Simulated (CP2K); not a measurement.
**CHBClF2N (SMILES [H]/N=C(\F)B(F)Cl): a chain of runs**

Wanted: energy and forces (PM3), then energy and gradient, then energy and gradient, then energy and forces, then energy and forces, then energy and gradient of CHBClF2N. 

The results are computed with CP2K 2026.2.

4 further runs of the same task are left out: 1 that didn't finish, 3 set aside as unsound or not needed.

## 1. The structure to begin with

CHBClF2N: 7 atoms, total charge 0, spin state singlet. SMILES: `[H]/N=C(\F)B(F)Cl`. One bond was lengthened or shortened from a relaxed shape.

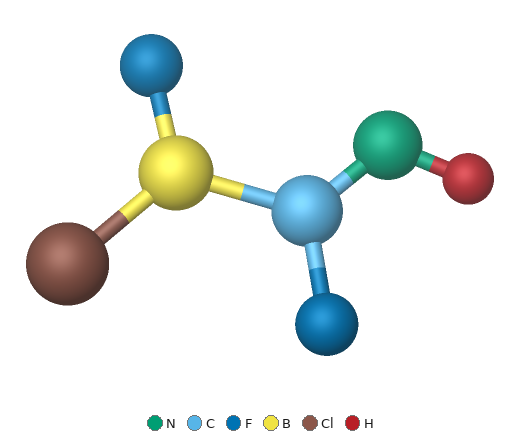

Viewed from a chosen angle; nitrogen teal, carbon blue, fluorine blue, boron yellow, chlorine brown, hydrogen red.

## 2. Energy and forces at PM3 (run 1)

molecule.inp

```
&GLOBAL
   PROJECT molecule
   RUN_TYPE ENERGY_FORCE
   PRINT_LEVEL MEDIUM
&END
&FORCE_EVAL
   METHOD Quickstep
   &DFT
      &QS
         METHOD PM3
         EPS_DEFAULT 1.0E-10
         &SE
            &COULOMB
               CUTOFF [angstrom] 50
               RC_RANGE [angstrom] 0
            &END
            &EXCHANGE
               CUTOFF [angstrom] 50
               RC_RANGE [angstrom] 0
            &END
         &END
      &END
      &POISSON
         PERIODIC NONE
         POISSON_SOLVER ANALYTIC
      &END
      &SCF
         SCF_GUESS ATOMIC
         EPS_SCF 1.0E-06
         MAX_SCF 150
         ADDED_MOS 2
         &DIAGONALIZATION
            ALGORITHM STANDARD
         &END
         &MIXING
            METHOD DIRECT_P_MIXING
            ALPHA 0.4
         &END
      &END
      &PRINT
         &MOMENTS
            PERIODIC F
            REFERENCE COM
            MAX_MOMENT 1
         &END
         &MO ON
            ENERGIES T
            OCCUPATION_NUMBERS T
            NDIGITS 6
            &EACH
               QS_SCF 0
            &END
            ADD_LAST NUMERIC
         &END
         &HIRSHFELD OFF
         &END
      &END
   &END
   # atoms, cell and kinds
   &SUBSYS
      &CELL
         ABC 10.6 12.3 9.2
         PERIODIC NONE
      &END
      &COORD
         N      6.234438     4.936230     4.882401
         C      5.280488     5.729400     4.842491
         F      4.016571     5.332164     5.213358
         B      5.402468     7.244140     4.369501
         F      6.583428     7.681960     3.986641
         Cl     4.087228     8.309310     4.336091
         H      6.039508     3.990690     5.201541
      &END
   &END
   # extra output
   &PRINT
      &FORCES ON
      &END
   &END
&END
```

Launch:

```console
$ OMP_NUM_THREADS=1 cp2k.psmp molecule.inp > molecule.out
```

Log:

```text
CP2K| version string:                                       CP2K version 2026.2
[...]
 GLOBAL| Method name                                                        CP2K
[...]
 GLOBAL| Run type                                                   ENERGY_FORCE
[...]
                             - Atoms:                                          7
[...]
                             - Spherical basis functions:                     25
[...]
 Number of electrons:                                                         34
[...]
     1 P_Mix/Diag. 0.40E+00    0.0     0.90522833       -51.6601106412 -5.17E+01
[...]
    17 DIIS/Diag.  0.17E-06    0.0     0.00000026       -57.1143953246 -1.06E-11
  *** SCF run converged in    17 steps ***
  Core-core repulsion energy [eV]:                           2522.74082974024122
  Core Hamiltonian energy [eV]:                             -2578.05395829579402
  Two-electron integral energy [eV]:                        -2997.69721271582875
  Electronic energy [eV]:                                   -4076.90256465370840
  Total energy [eV]:                                        -1554.16173491346694
  Atomic reference energy [eV]:                              1547.60605294694210
  Heat of formation [kcal/mol]:                              -151.17762953753976
[...]
 SE_DIPOLE| Moment [Debye]         -0.42770504       0.92365948      -0.18470632
 SE_DIPOLE| Derivative [a.u.]       0.00000000       0.00000000       0.00000000
 ENERGY| Total FORCE_EVAL ( QS ) energy [hartree]            -57.114395324624958
[...]
```

Run time: 0.44 s. Hardware: 1 thread of Arm Neoverse N1, shared host; peak memory 0.14 GiB.

## 3. Energy and gradient at PM3 (run 2)

calc.inp

```
&FORCE_EVAL
  METHOD QUICKSTEP
  &DFT
    # Quickstep
    &QS
      METHOD PM3
      EPS_DEFAULT 1.0E-10
      &SE
        &COULOMB
          CUTOFF [angstrom] 50
          RC_RANGE [angstrom] 0
        &END COULOMB
        &EXCHANGE
          CUTOFF [angstrom] 50
          RC_RANGE [angstrom] 0
        &END EXCHANGE
      &END SE
    &END QS
    &POISSON
      PERIODIC NONE
      POISSON_SOLVER ANALYTIC
    &END POISSON
    # self-consistent field
    &SCF
      SCF_GUESS ATOMIC
      EPS_SCF 1.0E-06
      MAX_SCF 150
      ADDED_MOS 2
      &DIAGONALIZATION
        ALGORITHM STANDARD
      &END DIAGONALIZATION
      &MIXING
        METHOD DIRECT_P_MIXING
        ALPHA 0.4
      &END MIXING
    &END SCF
    &PRINT
      &MOMENTS
        PERIODIC F
        REFERENCE COM
        MAX_MOMENT 1
      &END MOMENTS
      &MO ON
        ENERGIES T
        OCCUPATION_NUMBERS T
        NDIGITS 6
        &EACH
          QS_SCF 0
        &END EACH
        ADD_LAST NUMERIC
      &END MO
      &HIRSHFELD OFF
      &END HIRSHFELD
    &END PRINT
  &END DFT
  &SUBSYS
    # vacuum box
    &CELL
      ABC 10.9 12.3 9.3
      PERIODIC NONE
    &END CELL
    &COORD
      N      6.542451     4.936230     4.886036
      C      5.588501     5.729400     4.846126
      F      4.008559     5.232840     5.309724
      B      5.710481     7.244140     4.373136
      F      6.891441     7.681960     3.990276
      Cl     4.395241     8.309310     4.339726
      H      6.347521     3.990690     5.205176
    &END COORD
  &END SUBSYS
  # extra output
  &PRINT
    &FORCES ON
    &END FORCES
  &END PRINT
&END FORCE_EVAL
&GLOBAL
  PROJECT_NAME calc
  RUN_TYPE ENERGY_FORCE
  PRINT_LEVEL MEDIUM
&END GLOBAL
```

Launch:

```console
$ OMP_NUM_THREADS=1 cp2k.psmp -i calc.inp -o calc.out
```

Log:

```text
CP2K| version string:                                       CP2K version 2026.2
[...]
 GLOBAL| Method name                                                        CP2K
[...]
 GLOBAL| Run type                                                   ENERGY_FORCE
[...]
                             - Atoms:                                          7
[...]
                             - Spherical basis functions:                     25
[...]
 Number of electrons:                                                         34
[...]
     1 P_Mix/Diag. 0.40E+00    0.0     0.93465571       -51.8456245525 -5.18E+01
[...]
    18 DIIS/Diag.  0.28E-06    0.0     0.00000051       -57.0451977141 -2.19E-11
  *** SCF run converged in    18 steps ***
  Core-core repulsion energy [eV]:                           2442.07155381664143
  Core Hamiltonian energy [eV]:                             -2581.73383839713551
  Two-electron integral energy [eV]:                        -2825.23297518205254
  Electronic energy [eV]:                                   -3994.35032598816133
  Total energy [eV]:                                        -1552.27877217152059
  Atomic reference energy [eV]:                              1547.60605294694210
  Heat of formation [kcal/mol]:                              -107.75547372086923
[...]
 SE_DIPOLE| Moment [Debye]         -1.89039694       0.60907966       0.20044431
 SE_DIPOLE| Derivative [a.u.]       0.00000000       0.00000000       0.00000000
 ENERGY| Total FORCE_EVAL ( QS ) energy [hartree]            -57.045197714100617
[...]
```

Wall time 0.44 s (1 thread of Arm Neoverse N1, shared host); peak memory 0.14 GiB.

## 4. Energy and forces at PM3 (run 3)

calc.inp

```
&FORCE_EVAL
   METHOD Quickstep
   &DFT
      &QS
         METHOD PM3
         EPS_DEFAULT 1.0E-10
         &SE
            &COULOMB
               CUTOFF [angstrom] 50
               RC_RANGE [angstrom] 0
            &END COULOMB
            &EXCHANGE
               CUTOFF [angstrom] 50
               RC_RANGE [angstrom] 0
            &END EXCHANGE
         &END SE
      &END QS
      &POISSON
         PERIODIC NONE
         POISSON_SOLVER ANALYTIC
      &END POISSON
      &SCF
         SCF_GUESS ATOMIC
         EPS_SCF 1.0E-06
         MAX_SCF 150
         ADDED_MOS 2
         &DIAGONALIZATION
            ALGORITHM STANDARD
         &END DIAGONALIZATION
         &MIXING
            METHOD DIRECT_P_MIXING
            ALPHA 0.4
         &END MIXING
      &END SCF
      &PRINT
         &MOMENTS
            PERIODIC F
            REFERENCE COM
            MAX_MOMENT 1
         &END MOMENTS
         &MO ON
            ENERGIES T
            OCCUPATION_NUMBERS T
            NDIGITS 6
            &EACH
               QS_SCF 0
            &END EACH
            ADD_LAST NUMERIC
         &END MO
         &HIRSHFELD OFF
         &END HIRSHFELD
      &END PRINT
   &END DFT
   &SUBSYS
      &CELL
         ABC 11.2 12.3 9.4
         PERIODIC NONE
      &END CELL
      &COORD
         N      6.850464     4.936230     4.889671
         C      5.896513     5.729400     4.849761
         F      4.000546     5.133516     5.406089
         B      6.018494     7.244140     4.376771
         F      7.199454     7.681960     3.993911
         Cl     4.703254     8.309310     4.343361
         H      6.655534     3.990690     5.208811
      &END COORD
   &END SUBSYS
   &PRINT
      &FORCES ON
      &END FORCES
   &END PRINT
&END FORCE_EVAL

&GLOBAL
   PROJECT_NAME calc
   RUN_TYPE ENERGY_FORCE
   PRINT_LEVEL MEDIUM
&END GLOBAL
```

Launch:

```console
$ OMP_NUM_THREADS=1 cp2k.psmp -i calc.inp -o calc.out
```

Log:

```text
CP2K| version string:                                       CP2K version 2026.2
[...]
 GLOBAL| Method name                                                        CP2K
[...]
 GLOBAL| Run type                                                   ENERGY_FORCE
[...]
                             - Atoms:                                          7
[...]
                             - Spherical basis functions:                     25
[...]
 Number of electrons:                                                         34
[...]
     1 P_Mix/Diag. 0.40E+00    0.0     0.94441178       -51.9225303076 -5.19E+01
[...]
    20 DIIS/Diag.  0.12E-06    0.0     0.00000024       -56.9767971288 -7.51E-12
  *** SCF run converged in    20 steps ***
  Core-core repulsion energy [eV]:                           2372.46069162632784
  Core Hamiltonian energy [eV]:                             -2588.26869240586984
  Two-electron integral energy [eV]:                        -2669.21899361760688
  Electronic energy [eV]:                                   -3922.87818921467351
  Total energy [eV]:                                        -1550.41749758834544
  Atomic reference energy [eV]:                              1547.60605294694210
  Heat of formation [kcal/mol]:                               -64.83345876656192
[...]
 SE_DIPOLE| Moment [Debye]         -3.80471701       0.03881940       0.75090371
 SE_DIPOLE| Derivative [a.u.]       0.00000000       0.00000000       0.00000000
 ENERGY| Total FORCE_EVAL ( QS ) energy [hartree]            -56.976797128779218
[...]
```

It took 0.45 s on 1 thread of Arm Neoverse N1, shared host; peak memory 0.14 GiB.

[end of part 1 of 2]
